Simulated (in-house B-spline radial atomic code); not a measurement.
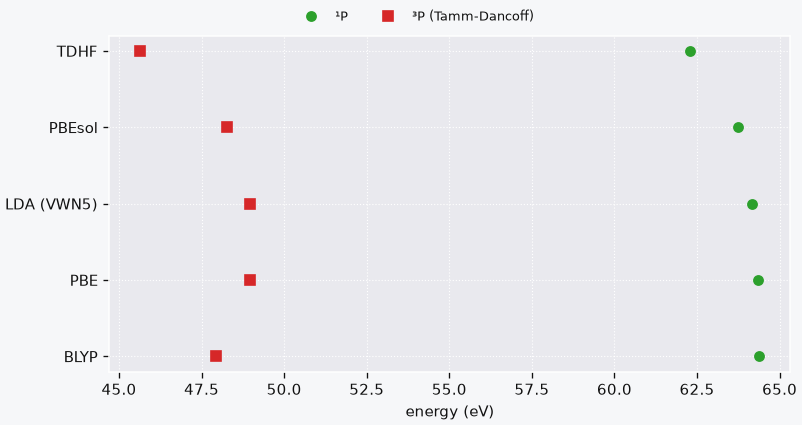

System: La²⁷⁺ in [Ar] 3d10 4s2. All runs are linear response, non-relativistic, without spin-orbit coupling, computed with an in-house B-spline radial code. The plot shows the lowest ¹P (full response) and ³P (Tamm-Dancoff) excitations, 4s→4p, by BLYP, LDA (VWN5), PBE, PBEsol and TDHF.

How do the methods compare?

Answer. The ¹P energy runs from 62.3 eV (TDHF) to 64.4 eV (BLYP), the ³P energy from 45.6 eV (TDHF) to 49.0 eV (PBE). The gap between the two (full singlet less Tamm-Dancoff triplet) is smallest for LDA (VWN5) (15.2 eV) and largest for TDHF (16.7 eV). Relativity, absent here, matters at this nuclear charge.

Run times: 5 timed runs behind this took 0.3 to 0.6 s of wall time each (median 0.4 s), on one thread of Intel Xeon 6975P-C (Granite Rapids). The hosts were shared, so the times are rough.
